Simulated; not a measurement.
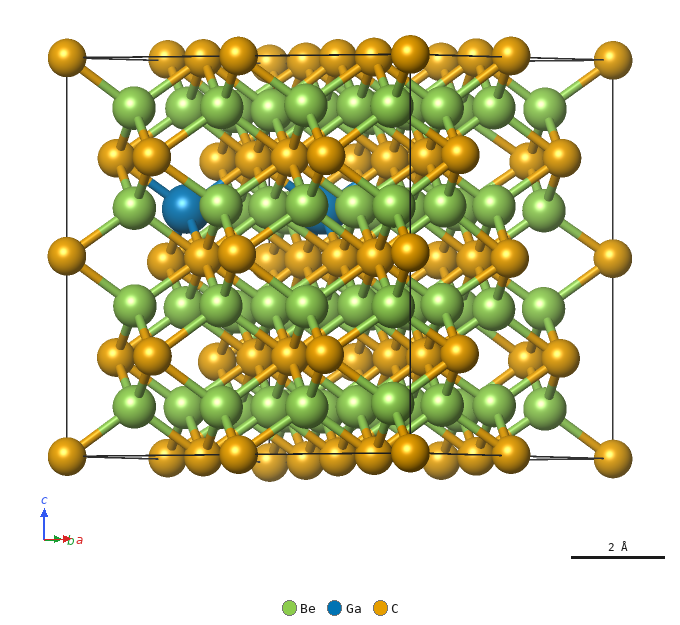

Fig. 1: The structure as given in the input (ball-and-stick view of the cell of the calculation, seen at an oblique angle).

Be$_{62}$Ga$_{2}$C$_{32}$: geometry relaxation (part 1 of 3)

System: Be$_{62}$Ga$_{2}$C$_{32}$ (defect cell, 96 atoms in the cell).
Method: DFT, PBEsol, PAW, plane waves.

## Output
```
Pseudopotentials: kind: paw
Functional definition: PBEsol
  exchange = pbesol_x
  correlation = pbesol_c
Crystal: 96 atoms, lattice volume = 640.788 Å³
Basis set: ecut = 420 eV, 12533 PW (Γ), exchange–correlation on 120×120×120 points (8 copies of the dense FFT grid, shifted against one another)
Bands: 235, of which v1, the nominal top of the filled ones, is band 139 counted from 1 (138 counted from 0)
Symmetry: 1 space group operations
k-points: 1
Non-local potential: Be, projectors of the file, l = 0: 2, l = 1: 2, l = 2: 1
Non-local potential: Ga, projectors of the file, l = 0: 2, l = 1: 2, l = 2: 3, l = 3: 1
Non-local potential: C, projectors of the file, l = 0: 2, l = 1: 2, l = 2: 1
PAW form: soft (Blöchl's): semilocal exchange-correlation on the pseudo side does not see the compensation charge
PAW frozen core: Be, regenerated for the run's functional, and the local potential with it (the file was generated under x = pbe(κ = 0.804, μ = 0.2195149727645171), c = pbe(β = 0.06672455060314922))
PAW frozen core: Ga, regenerated for the run's functional, and the local potential with it (the file was generated under x = pbe(κ = 0.804, μ = 0.2195149727645171), c = pbe(β = 0.06672455060314922))
PAW frozen core: C, regenerated for the run's functional, and the local potential with it (the file was generated under x = pbe(κ = 0.804, μ = 0.2195149727645171), c = pbe(β = 0.06672455060314922))
PAW one-centre angular grid: Be, 110 points (default); XC on 64 Gauss nodes
PAW one-centre angular grid: Ga, 590 points (default); XC on 64 Gauss nodes
PAW one-centre angular grid: C, 110 points (default); XC on 64 Gauss nodes
Initial density: superposition of atomic densities (neutral atoms: chi_scale 0, normalization atom), corrected by the library's trained network
Initial wavefunctions: pseudopotential atomic-orbital guess
Functional: x = pbesol(κ = 0.804, μ = 0.12345679012345678), c = pbesol(β = 0.046)
SCF iter   1: F=—  HF=-20994.733780 eV  |F-HF|=—  |Δ(HF+E_count)|=         —  Δρ=8.56e-3  dr2=6.62e-1  ethr=1.77e-3  ⟨swp⟩=9.0  Hψ=1372  notcnv=0  defer=64
preconditioner: auto → Resta (q_TF=auto, 2.374 Å⁻¹)  ε∞=4.2  [insulator: Δε(μ)=0.043 eV  Ē_g=13.598 eV  σ=0.010 eV  W_gap=0.79  n_scr=146 (ndim 8)  ℏωp=24.5 eV  f_vac=0.000  D(μ)=37.16/eV (n_scr^D=364)  ε∞_Penn≈4.2]
SCF iter   2: F=—  HF=-20994.559767 eV  |F-HF|=—  |Δ(HF+E_count)|=   1.74e-1  Δρ=2.94e-3  dr2=7.38e-2  ethr=2.38e-4  ⟨swp⟩=3.0  Hψ=414  notcnv=0  defer=90
preconditioner: auto → Kerker (q_TF=auto, 2.374 Å⁻¹)  [metal: Δε(μ)=0.020 eV  Ē_g=13.632 eV  σ=0.010 eV  W_gap=0.46  n_scr=146 (ndim 8)  ℏωp=24.5 eV  f_vac=0.000  D(μ)=83.73/eV (n_scr^D=1236)]
SCF iter   3: F=—  HF=-20994.542522 eV  |F-HF|=—  |Δ(HF+E_count)|=   1.72e-2  Δρ=1.22e-3  dr2=1.02e-2  ethr=2.66e-5  ⟨swp⟩=2.0  Hψ=248  notcnv=0  defer=90
SCF iter   4: F=—  HF=-20994.540310 eV  |F-HF|=—  |Δ(HF+E_count)|=   2.21e-3  Δρ=5.86e-4  dr2=2.19e-3  ethr=3.67e-6  ⟨swp⟩=2.0  Hψ=290  notcnv=0  defer=90
SCF iter   5: F=—  HF=-20994.539182 eV  |F-HF|=—  |Δ(HF+E_count)|=   1.13e-3  Δρ=1.69e-4  dr2=2.68e-4  ethr=7.89e-7  ⟨swp⟩=2.0  Hψ=380  notcnv=0  defer=90
SCF iter   6: F=—  HF=-20994.539150 eV  |F-HF|=—  |Δ(HF+E_count)|=   3.18e-5  Δρ=6.41e-5  dr2=7.23e-5  ethr=9.63e-8  ⟨swp⟩=3.0  Hψ=286  notcnv=0  defer=90
SCF iter   7: F=-20994.539130 eV  HF=-20994.539144 eV  |F-HF|=1.36e-5  |Δ(HF+E_count)|=   6.91e-6  Δρ=2.59e-5  dr2=1.60e-5  ethr=8.09e-9  ⟨swp⟩=14.0  Hψ=1555  notcnv=0
SCF 1 converged in 7 iterations: F = -20994.539130 eV  dr2 = 1.60e-5
  greatest PAW one-centre occupation: 0.995 electrons in one spin orbital (limit 2), on the Ga atom at site 63 (counted from 0), in its partial waves of l = 2
relax step   1: F+E_penalty+E_count = -20994.53912996 eV  Δ(F+E_penalty+E_count) = +0.000e0 eV  max|allowed force component| = 2.894e0 eV/Å  Δτ_max = 0.0000 Å  (7 SCF iters, dr2 threshold 2.25e-5 eV, accepted)
Initial density: handed on by an earlier stage of this run
Initial wavefunctions: those handed on with the density
iter 1 solved again at ethr=1.66e-4 eV; its pass at ethr=3.10e-3 eV (dr2=4.61e-1 eV) is discarded
SCF iter   1: F=—  HF=-20996.681907 eV  |F-HF|=—  |Δ(HF+E_count)|=         —  Δρ=6.67e-3  dr2=4.70e-1  ethr=1.66e-4  ⟨swp⟩=2.0  Hψ=817  notcnv=0  defer=90
preconditioner: auto → Resta (q_TF=auto, 2.374 Å⁻¹)  ε∞=4.2  [insulator: Δε(μ)=0.028 eV  Ē_g=13.609 eV  σ=0.010 eV  W_gap=0.60  n_scr=146 (ndim 8)  ℏωp=24.5 eV  f_vac=0.000  D(μ)=66.14/eV (n_scr^D=894)  ε∞_Penn≈4.2]
SCF iter   2: F=—  HF=-20996.573491 eV  |F-HF|=—  |Δ(HF+E_count)|=   1.08e-1  Δρ=2.75e-3  dr2=5.10e-2  ethr=1.66e-4  ⟨swp⟩=2.0  Hψ=217  notcnv=0  defer=90
preconditioner: auto → Kerker (q_TF=auto, 2.374 Å⁻¹)  [metal: Δε(μ)=0.019 eV  Ē_g=13.621 eV  σ=0.010 eV  W_gap=0.44  n_scr=146 (ndim 8)  ℏωp=24.5 eV  f_vac=0.000  D(μ)=86.30/eV (n_scr^D=1308)]
SCF iter   3: F=—  HF=-20996.558876 eV  |F-HF|=—  |Δ(HF+E_count)|=   1.46e-2  Δρ=9.55e-4  dr2=7.50e-3  ethr=1.83e-5  ⟨swp⟩=3.0  Hψ=380  notcnv=0  defer=90
SCF iter   4: F=—  HF=-20996.557718 eV  |F-HF|=—  |Δ(HF+E_count)|=   1.16e-3  Δρ=4.81e-4  dr2=3.00e-3  ethr=2.70e-6  ⟨swp⟩=2.0  Hψ=285  notcnv=0  defer=90
SCF iter   5: F=—  HF=-20996.557267 eV  |F-HF|=—  |Δ(HF+E_count)|=   4.50e-4  Δρ=1.22e-4  dr2=4.25e-4  ethr=1.08e-6  ⟨swp⟩=3.0  Hψ=286  notcnv=0  defer=90
SCF iter   6: F=-20996.557168 eV  HF=-20996.557193 eV  |F-HF|=2.56e-5  |Δ(HF+E_count)|=   7.39e-5  Δρ=3.78e-5  dr2=2.86e-5  ethr=3.60e-8  ⟨swp⟩=9.0  Hψ=1234  notcnv=0
SCF 2 converged in 6 iterations: F = -20996.557168 eV  dr2 = 2.86e-5
relax step   2: F+E_penalty+E_count = -20996.55716786 eV  Δ(F+E_penalty+E_count) = -2.018e0 eV  max|allowed force component| = 1.596e0 eV/Å  Δτ_max = 0.0656 Å  (6 SCF iters, dr2 threshold 1.00e-4 eV, accepted)
iter 1 solved again at ethr=6.49e-4 eV; its pass at ethr=3.10e-3 eV (dr2=1.80e0 eV) is discarded
SCF iter   1: F=—  HF=-20996.844590 eV  |F-HF|=—  |Δ(HF+E_count)|=         —  Δρ=1.28e-2  dr2=1.83e0  ethr=6.49e-4  ⟨swp⟩=1.0  Hψ=853  notcnv=0  defer=73
preconditioner: auto → Resta (q_TF=auto, 2.374 Å⁻¹)  ε∞=4.3  [insulator: Δε(μ)=0.617 eV  Ē_g=13.565 eV  σ=0.010 eV  W_gap=1.00  n_scr=146 (ndim 8)  ℏωp=24.5 eV  f_vac=0.000  D(μ)=0.00/eV (n_scr^D=0)  ε∞_Penn≈4.3]
relax step   3: F+E_penalty+E_count = -20996.26742386 eV  Δ(F+E_penalty+E_count) = +2.897e-1 eV  max|allowed force component| = 1.404e0 eV/Å  Δτ_max = 0.2000 Å  (6 SCF iters, dr2 threshold 1.00e-4 eV, rejected (line search))
preconditioner: auto → Kerker (q_TF=auto, 2.374 Å⁻¹)  [metal: Δε(μ)=0.008 eV  Ē_g=13.586 eV  σ=0.010 eV  W_gap=0.20  n_scr=146 (ndim 8)  ℏωp=24.5 eV  f_vac=0.000  D(μ)=105.63/eV (n_scr^D=1790)]
preconditioner: auto → Resta (q_TF=auto, 2.374 Å⁻¹)  ε∞=4.2  [insulator: Δε(μ)=0.040 eV  Ē_g=13.585 eV  σ=0.010 eV  W_gap=0.76  n_scr=146 (ndim 8)  ℏωp=24.5 eV  f_vac=0.000  D(μ)=48.12/eV (n_scr^D=514)  ε∞_Penn≈4.2]
relax step   4: F+E_penalty+E_count = -20997.38587679 eV  Δ(F+E_penalty+E_count) = -8.287e-1 eV  max|allowed force component| = 4.233e-1 eV/Å  Δτ_max = 0.0978 Å  (9 SCF iters, accepted)
preconditioner: auto → Resta (q_TF=auto, 2.374 Å⁻¹)  ε∞=4.2  [insulator: Δε(μ)=0.280 eV  Ē_g=13.579 eV  σ=0.010 eV  W_gap=1.00  n_scr=146 (ndim 8)  ℏωp=24.5 eV  f_vac=0.000  D(μ)=0.00/eV (n_scr^D=0)  ε∞_Penn≈4.2]
relax step   5: F+E_penalty+E_count = -20997.44951046 eV  Δ(F+E_penalty+E_count) = -6.363e-2 eV  max|allowed force component| = 2.845e-1 eV/Å  Δτ_max = 0.1000 Å  (6 SCF iters, dr2 threshold 1.26e-5 eV, accepted)
preconditioner: auto → Resta (q_TF=auto, 2.374 Å⁻¹)  ε∞=4.2  [insulator: Δε(μ)=0.168 eV  Ē_g=13.579 eV  σ=0.010 eV  W_gap=1.00  n_scr=146 (ndim 8)  ℏωp=24.5 eV  f_vac=0.000  D(μ)=0.09/eV (n_scr^D=0)  ε∞_Penn≈4.2]
relax step   6: F+E_penalty+E_count = -20997.48857528 eV  Δ(F+E_penalty+E_count) = -3.906e-2 eV  max|allowed force component| = 1.495e-1 eV/Å  Δτ_max = 0.0207 Å  (4 SCF iters, dr2 threshold 5.69e-6 eV, accepted)
preconditioner: auto → Resta (q_TF=auto, 2.374 Å⁻¹)  ε∞=4.2  [insulator: Δε(μ)=0.178 eV  Ē_g=13.577 eV  σ=0.010 eV  W_gap=1.00  n_scr=146 (ndim 8)  ℏωp=24.5 eV  f_vac=0.000  D(μ)=0.06/eV (n_scr^D=0)  ε∞_Penn≈4.2]
relax step   7: F+E_penalty+E_count = -20997.49766882 eV  Δ(F+E_penalty+E_count) = -9.094e-3 eV  max|allowed force component| = 9.537e-2 eV/Å  Δτ_max = 0.0161 Å  (4 SCF iters, dr2 threshold 6.17e-6 eV, accepted)
preconditioner: auto → Resta (q_TF=auto, 2.374 Å⁻¹)  ε∞=4.2  [insulator: Δε(μ)=0.196 eV  Ē_g=13.581 eV  σ=0.010 eV  W_gap=1.00  n_scr=146 (ndim 8)  ℏωp=24.5 eV  f_vac=0.000  D(μ)=0.02/eV (n_scr^D=0)  ε∞_Penn≈4.2]
relax step   8: F+E_penalty+E_count = -20997.50733634 eV  Δ(F+E_penalty+E_count) = -9.668e-3 eV  max|allowed force component| = 8.930e-2 eV/Å  Δτ_max = 0.0420 Å  (5 SCF iters, dr2 threshold 2.51e-6 eV, accepted)
preconditioner: auto → Resta (q_TF=auto, 2.374 Å⁻¹)  ε∞=4.2  [insulator: Δε(μ)=0.197 eV  Ē_g=13.576 eV  σ=0.010 eV  W_gap=1.00  n_scr=146 (ndim 8)  ℏωp=24.5 eV  f_vac=0.000  D(μ)=0.02/eV (n_scr^D=0)  ε∞_Penn≈4.2]
SCF iter   3: F=—  HF=-20997.511447 eV  |F-HF|=—  |Δ(HF+E_count)|=   1.78e-3  Δρ=1.05e-4  dr2=8.12e-5  ethr=3.86e-7  ⟨swp⟩=2.0  Hψ=287  notcnv=0  defer=87
SCF iter   4: F=—  HF=-20997.511431 eV  |F-HF|=—  |Δ(HF+E_count)|=   1.60e-5  Δρ=2.63e-5  dr2=3.25e-6  ethr=2.92e-8  ⟨swp⟩=2.0  Hψ=287  notcnv=0  defer=87
SCF iter   5: F=-20997.511431 eV  HF=-20997.511431 eV  |F-HF|=1.87e-7  |Δ(HF+E_count)|=   3.67e-7  Δρ=5.14e-6  dr2=2.28e-7  ethr=1.17e-9  ⟨swp⟩=9.0  Hψ=1084  notcnv=0
SCF 9 converged in 5 iterations: F = -20997.511431 eV  dr2 = 2.28e-7
  greatest PAW one-centre occupation: 0.995 electrons in one spin orbital (limit 2), on the Ga atom at site 62 (counted from 0), in its partial waves of l = 2
relax step   9: F+E_penalty+E_count = -20997.51143060 eV  Δ(F+E_penalty+E_count) = -4.094e-3 eV  max|allowed force component| = 3.363e-2 eV/Å  Δτ_max = 0.0189 Å  (5 SCF iters, dr2 threshold 3.25e-6 eV, accepted)
SCF iter   1: F=—  HF=-20997.510598 eV  |F-HF|=—  |Δ(HF+E_count)|=         —  Δρ=7.14e-4  dr2=4.68e-3  ethr=2.16e-5  ⟨swp⟩=3.0  Hψ=426  notcnv=0  defer=87
preconditioner: auto → Resta (q_TF=auto, 2.374 Å⁻¹)  ε∞=4.2  [insulator: Δε(μ)=0.183 eV  Ē_g=13.574 eV  σ=0.010 eV  W_gap=1.00  n_scr=146 (ndim 8)  ℏωp=24.5 eV  f_vac=0.000  D(μ)=0.04/eV (n_scr^D=0)  ε∞_Penn≈4.2]
SCF iter   2: F=—  HF=-20997.509403 eV  |F-HF|=—  |Δ(HF+E_count)|=   1.20e-3  Δρ=3.31e-4  dr2=8.42e-4  ethr=1.68e-6  ⟨swp⟩=1.0  Hψ=271  notcnv=0  defer=87
SCF iter   3: F=—  HF=-20997.509128 eV  |F-HF|=—  |Δ(HF+E_count)|=   2.75e-4  Δρ=7.52e-5  dr2=4.66e-5  ethr=3.03e-7  ⟨swp⟩=2.0  Hψ=243  notcnv=0  defer=87
SCF iter   4: F=—  HF=-20997.507650 eV  |F-HF|=—  |Δ(HF+E_count)|=   1.48e-3  Δρ=1.62e-5  dr2=1.50e-6  ethr=1.68e-8  ⟨swp⟩=2.0  Hψ=258  notcnv=0  defer=87
SCF iter   5: F=-20997.507650 eV  HF=-20997.507650 eV  |F-HF|=7.15e-8  |Δ(HF+E_count)|=   3.45e-7  Δρ=4.08e-6  dr2=9.65e-8  ethr=3.60e-11  ⟨swp⟩=8.0  Hψ=1193  notcnv=0
SCF 10 converged in 5 iterations: F = -20997.507650 eV  dr2 = 9.65e-8
relax step  10: F+E_penalty+E_count = -20997.50764994 eV  Δ(F+E_penalty+E_count) = +3.781e-3 eV  max|allowed force component| = 8.104e-2 eV/Å  Δτ_max = 0.0134 Å  (5 SCF iters, rejected (line search))
SCF iter   1: F=—  HF=-20997.514413 eV  |F-HF|=—  |Δ(HF+E_count)|=         —  Δρ=5.33e-4  dr2=2.42e-3  ethr=9.67e-6  ⟨swp⟩=3.0  Hψ=434  notcnv=0  defer=87
preconditioner: auto → Resta (q_TF=auto, 2.374 Å⁻¹)  ε∞=4.2  [insulator: Δε(μ)=0.197 eV  Ē_g=13.574 eV  σ=0.010 eV  W_gap=1.00  n_scr=146 (ndim 8)  ℏωp=24.5 eV  f_vac=0.000  D(μ)=0.02/eV (n_scr^D=0)  ε∞_Penn≈4.2]
SCF iter   2: F=—  HF=-20997.513786 eV  |F-HF|=—  |Δ(HF+E_count)|=   6.26e-4  Δρ=2.47e-4  dr2=4.61e-4  ethr=8.69e-7  ⟨swp⟩=2.0  Hψ=272  notcnv=0  defer=87
SCF iter   3: F=—  HF=-20997.513653 eV  |F-HF|=—  |Δ(HF+E_count)|=   1.34e-4  Δρ=5.86e-5  dr2=3.03e-5  ethr=1.66e-7  ⟨swp⟩=2.0  Hψ=243  notcnv=0  defer=87
SCF iter   4: F=—  HF=-20997.512176 eV  |F-HF|=—  |Δ(HF+E_count)|=   1.48e-3  Δρ=1.10e-5  dr2=6.39e-7  ethr=1.09e-8  ⟨swp⟩=2.0  Hψ=273  notcnv=0  defer=87
SCF iter   5: F=—  HF=-20997.512176 eV  |F-HF|=—  |Δ(HF+E_count)|=   9.94e-8  Δρ=4.21e-6  dr2=9.14e-8  ethr=3.60e-11  ⟨swp⟩=10.0  Hψ=1161  notcnv=0
SCF iter   6: F=-20997.512176 eV  HF=-20997.512176 eV  |F-HF|=7.28e-9  |Δ(HF+E_count)|=   5.37e-8  Δρ=1.34e-6  dr2=7.05e-9  ethr=3.29e-11  ⟨swp⟩=4.0  Hψ=527  notcnv=0
SCF 11 converged in 6 iterations: F = -20997.512176 eV  dr2 = 7.05e-9
relax step  11: F+E_penalty+E_count = -20997.51217562 eV  Δ(F+E_penalty+E_count) = -7.450e-4 eV  max|allowed force component| = 1.365e-2 eV/Å  Δτ_max = 0.0065 Å  (6 SCF iters, accepted)
```

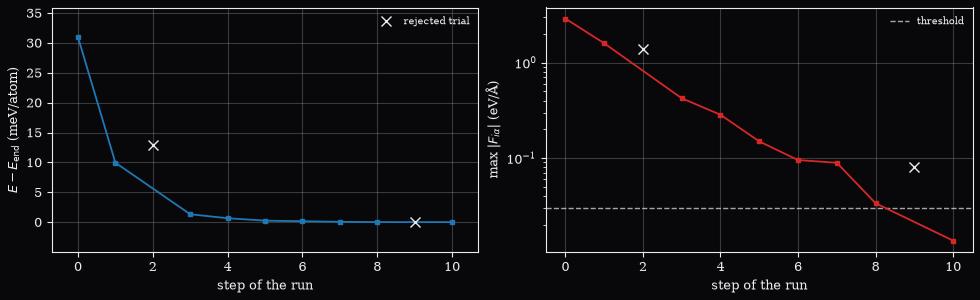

Fig. 2: Progress of the relaxation, step by step (the first geometry is step 0 here and step 1 in the log).

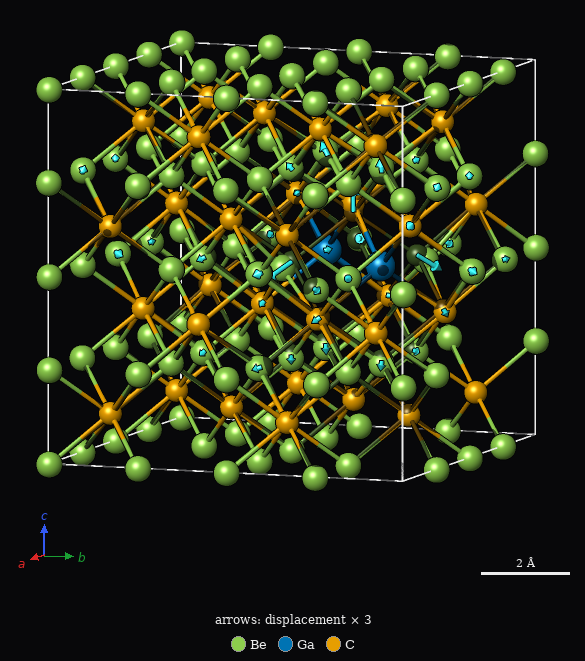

Fig. 3: Start (faint) and end (solid) with the displacements as teal arrows, magnified 3 times (ball-and-stick view of the cell of the calculation (origin shifted), seen slightly off an axis). Be40 moves most: 0.30 Å. By element the largest moves are Be 0.30 Å, C 0.22 Å, Ga 0.07 Å. The cell stays as it was. Among the contacts that change: Be40–C84 1.857 → 2.274 Å, Be26–C84 1.911 → 2.307 Å, Ga63–C96 1.847 → 1.975 Å, Ga64–C74 1.847 → 1.969 Å. Among the angles that change: Ga63–C84–Ga64 110.3° → 98.7°, Be18–C84–Be32 110.0° → 120.8°, C72–Be40–C94 107.5° → 117.4°. The energy falls by 31.0 meV per atom in 10 geometry steps. Largest force component: 2.9 eV/Å at the start, 0.014 eV/Å at the end. The line search rejected the trial steps at points 2, 9 (counted from 0) and went back. (Atoms are counted from 1 in the order of the input.)

Cost: the PBEsol relaxation behind this (96 atoms in its input) took 68 s of wall time on 8 threads of Arm Neoverse V1. Command: `dft run in.yaml --threads 8 --pin off --max-ram 13300MiB --runs-dir r --events-out ev --progress --plain`. The host was shared, and the program was a development build.
